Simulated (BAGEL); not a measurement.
**HF/3-21G (density fitting with qzvpp-jkfit) run of GaCl3 (gallium trichloride (monomer))**

What is the vertical ionisation energy of GaCl3 (gallium trichloride (monomer)) at HF/3-21G (density fitting with qzvpp-jkfit)? 

The calculation is run with BAGEL 1.2.2.

1 further run of the same task is left out (it didn't finish).

**1. The structure to begin with**

GaCl3 has 4 atoms, charge 0, and is taken as a singlet. SMILES: `[Cl][Ga]([Cl])[Cl]`. Geometry: relaxed at PBE0-D4/def2-TZVP.

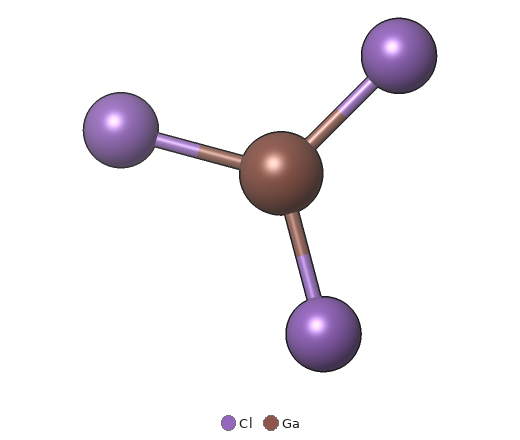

Viewed from a chosen angle; chlorine purple, gallium brown.

**2. The energy at HF/3-21G (density fitting with qzvpp-jkfit)**

File input.json:

```json
{ "bagel" : [

{
  "title" : "molecule",
  "basis" : "3-21g",
  "df_basis" : "qzvpp-jkfit",
  "angstrom" : "true",
  "geometry" : [
    { "atom" : "Cl", "xyz" : [       0.866700,       0.371400,       1.887500 ] },
    { "atom" : "Ga", "xyz" : [       0.013800,      -0.015100,      -0.005100 ] },
    { "atom" : "Cl", "xyz" : [      -0.090300,      -1.995000,      -0.731600 ] },
    { "atom" : "Cl", "xyz" : [      -0.734700,       1.578300,      -1.171100 ] }
  ]
},

{ "title" : "hf" },

{ "title" : "print", "file" : "orbitals.molden", "orbitals" : "true" }

]}
```

On the command line:

```
$ BAGEL_NUM_THREADS=1 BAGEL input.json > input.out
```

Log:

```text
* using 1 threads per process

  ===============================================================
  ===============================================================

  *** Geometry ***

  { "atom" : "Cl", "xyz" : [      1.637826,      0.701844,      3.566858 ] },
  { "atom" : "Ga", "xyz" : [      0.026078,     -0.028535,     -0.009638 ] },
  { "atom" : "Cl", "xyz" : [     -0.170642,     -3.770004,     -1.382524 ] },
  { "atom" : "Cl", "xyz" : [     -1.388382,      2.982555,     -2.213058 ] },

  Number of auxiliary basis functions:      650

  Since a DF basis is specified, we compute 2- and 3-index integrals:
    o Being stored without compression. Storage requirement is 0.019 GB

  Number of basis functions:       61
  Number of electrons      :       82

    * METHOD: MOLECULE                             0.25

  *** RHF ***

  === Nuclear Repulsion ===
   521.6581641124

      * DIIS with orbital gradients will be used.

  === RHF iteration (3-21g) ===
      0      -3285.84804570          0.00834389           0.16
      1      -3285.91068654          0.00303688           0.15
      2      -3285.91795415          0.00037425           0.16
      3      -3285.91815430          0.00003796           0.17
      4      -3285.91815661          0.00000480           0.16
      5      -3285.91815665          0.00000100           0.15
      6      -3285.91815665          0.00000018           0.15
      7      -3285.91815665          0.00000002           0.17
      8      -3285.91815665          0.00000000           0.16
    * SCF iteration converged.

    * Permanent dipole moment:
           (    0.000268,     0.000009,     0.000131) a.u.

    * METHOD: HF                                   1.74

    * METHOD: PRINT                                0.01

  ===============================================================
```

Wall time 2.2 s (1 thread of Intel Xeon 6975P-C (Granite Rapids), shared host); peak memory 0.14 GiB.

**3. The doublet cation, same level**

File input.json:

```json
{ "bagel": [

{
  "title": "molecule",
  "basis": "3-21g",
  "df_basis": "qzvpp-jkfit",
  "angstrom": true,
  "geometry": [
    { "atom": "Cl", "xyz": [       0.866700,       0.371400,       1.887500 ] },
    { "atom": "Ga", "xyz": [       0.013800,      -0.015100,      -0.005100 ] },
    { "atom": "Cl", "xyz": [      -0.090300,      -1.995000,      -0.731600 ] },
    { "atom": "Cl", "xyz": [      -0.734700,       1.578300,      -1.171100 ] }
  ]
},

{ "title": "uhf", "charge": 1, "nopen": 1 },

{ "title": "print", "file": "orbitals.molden", "orbitals": true }

]}
```

On the command line:

```
$ BAGEL_NUM_THREADS=1 BAGEL input.json > input.out
```

Log:

```text
* using 1 threads per process

  ===============================================================
  ===============================================================

  *** Geometry ***

  { "atom" : "Cl", "xyz" : [      1.637826,      0.701844,      3.566858 ] },
  { "atom" : "Ga", "xyz" : [      0.026078,     -0.028535,     -0.009638 ] },
  { "atom" : "Cl", "xyz" : [     -0.170642,     -3.770004,     -1.382524 ] },
  { "atom" : "Cl", "xyz" : [     -1.388382,      2.982555,     -2.213058 ] },

  Number of auxiliary basis functions:      650

  Since a DF basis is specified, we compute 2- and 3-index integrals:
    o Being stored without compression. Storage requirement is 0.019 GB

  Number of basis functions:       61
  Number of electrons      :       82

    * METHOD: MOLECULE                             0.27

  *** Open-shell HF ***

  === Nuclear Repulsion ===
   521.6581641124

      * DIIS with orbital gradients will be used.

  === UHF iteration (3-21g) ===
      0      -3285.39274200          0.01313535           0.32
      1      -3285.44788030          0.00391415           0.32
      2      -3285.45164356          0.00125414           0.32
      3      -3285.45215561          0.00024233           0.32
      4      -3285.45226014          0.00002959           0.32
      5      -3285.45227156          0.00001301           0.31
      6      -3285.45227498          0.00001282           0.32
      7      -3285.45227470          0.00001176           0.32
      8      -3285.45227434          0.00000337           0.25
      9      -3285.45227489          0.00000133           0.18
     10      -3285.45227511          0.00000032           0.21
     11      -3285.45227514          0.00000013           0.35
     12      -3285.45227514          0.00000009           0.32
     13      -3285.45227514          0.00000009           0.33
     14      -3285.45227514          0.00000009           0.32
     15      -3285.45227514          0.00000009           0.33
     16      -3285.45227514          0.00000009           0.32
     17      -3285.45227514          0.00000009           0.33
     18      -3285.45227514          0.00000010           0.31
     19      -3285.45227514          0.00000007           0.20
     20      -3285.45227514          0.00000007           0.23
     21      -3285.45227514          0.00000005           0.26
     22      -3285.45227514          0.00000005           0.26
     23      -3285.45227514          0.00000005           0.22
     24      -3285.45227514          0.00000005           0.22
     25      -3285.45227514          0.00000003           0.21
     26      -3285.45227514          0.00000001           0.22
     27      -3285.45227514          0.00000000           0.21
    * SCF iteration converged.

    * S^2 (UHF) is 0.7735

    * Permanent dipole moment:
           (    0.000291,    -0.000007,     0.000274) a.u.

    * METHOD: UHF                                  8.08

    * METHOD: PRINT                                0.00

  ===============================================================
```

Wall time 8.7 s (1 thread of Intel Xeon 6975P-C (Granite Rapids), shared host); peak memory 0.14 GiB.

**4. Outcome**

Level: HF/3-21G (density fitting with qzvpp-jkfit).

```
                                          quantity           value
                       singlet GaCl3: total energy  -3285.91816 Eh
                      singlet GaCl3: dipole moment          0.00 D
                        singlet GaCl3: HOMO energy       -13.19 eV
                        singlet GaCl3: LUMO energy         0.76 eV
                      singlet GaCl3: HOMO–LUMO gap        13.95 eV
                      doublet cation: total energy  -3285.45228 Eh
                              doublet cation: ⟨S²⟩           0.773
vertical ionisation energy (to the doublet cation)       12.677 eV
```

What this shows: The vertical ionisation energy comes to 12.68 eV (1223 kJ/mol). The negative HOMO energy of the first species, 13.19 eV, lies 0.51 eV above that difference.
